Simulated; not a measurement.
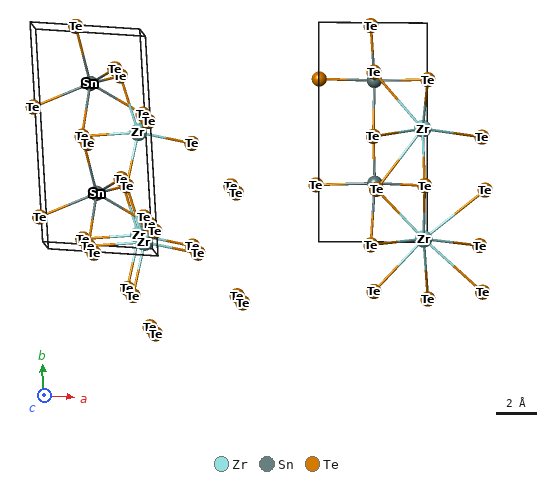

Two geometries of solid ZrSnTe3 (built on the KZnF3-221 type type), drawn at one scale. One is the start of a relaxation, the other its converged end. The picture is a ball-and-stick view of the cell of the calculation, seen along the c axis.

All numbers below come from DFT, PBEsol, plane waves, PAW. Set-up: plane-wave cutoff 420 eV; k-point mesh 4 × 2 × 4; occupations fermi dirac; smearing width 0.05 eV; no spin polarisation; cell and atoms relaxed; force threshold 0.01 eV/Å; at most 120 steps.

Which geometry has the lower energy?

Answer. The left one is the relaxed one. Case: shaken. Over 16 accepted moves (17 points after the start) the energy falls by 11.122 eV per cell of the calculation. The largest force component goes from 6.5 to 0.0048 eV/Å. The pressure goes from 1.83 to −0.02 GPa. The SCF was repeated once at an unchanged geometry on a basis and grid sized afresh for the cell, which shifted the energy by 4.3 meV per cell of the calculation at most. The atom that moves furthest relative to the cell is a Te atom (1.49 Å along [0 −2 −1]). By element the largest moves are Te 1.49 Å, Zr 0.91 Å, Sn 0.29 Å. Cell: a 5.474 → 5.551 Å (+1.4 %), b 11.043 → 11.101 Å (+0.5 %), c 5.470 → 5.551 Å (+1.5 %), α 89.6° → 97.2°, β 88.9° → 82.8°, γ 90.4° → 97.2°. Volume +1.2 %. Near-neighbour distances that change, for instance: Te–Zr 3.891 → 5.889 Å, Te–Zr 4.005 → 5.891 Å, Te–Zr 3.907 → 5.285 Å, Te–Zr 3.961 → 5.285 Å. Among the angles between lasting bonds that change: Te–Zr–Te 93.1° → 146.9°, Te–Zr–Te 95.4° → 147.0°, Zr–Te–Zr 95.4° → 147.0°. The space group (tolerance 0.01 Å) goes from P1 (No. 1) to R3 (No. 146). The run took 10 min on 2 threads of Arm Neoverse V1, on a shared host, peak memory 0.9 GiB.
